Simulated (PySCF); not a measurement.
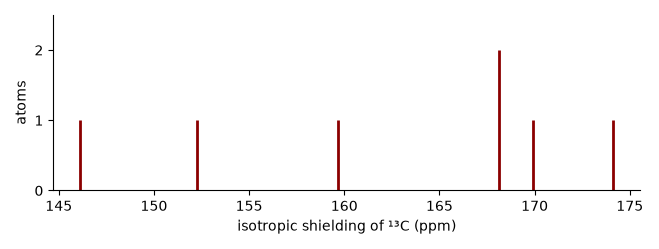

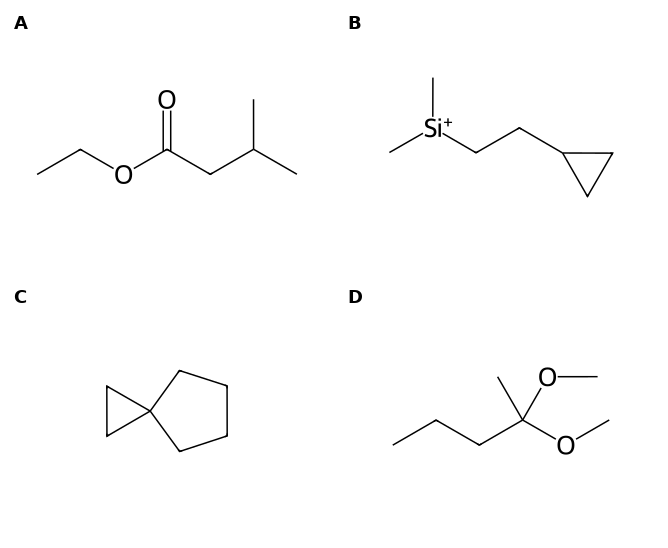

The sticks are computed shieldings of one of the molecules, for one fixed geometry (PBE0-D3(BJ)/def2-SVP) with near-equal lines merged to their mean. Low shielding means a high chemical shift. Method: GIAO KT2/pcSseg-1 NMR shielding, non-relativistic, gas phase (PySCF 2.14.0).

**Which molecule gives this pattern?**

B, `C[Si+](C)CCC1CC1`. Its 7 C atoms give lines at 146.1, 152.3, 159.6, 168.2 (2 atoms), 169.9, 174.1 ppm.

Cost: 4 timed runs behind this (KT2/pcSseg-1 NMR shielding; inputs of 19 to 25 atoms) needed 29 to 67 s of wall time each, on one thread (processor not recorded).
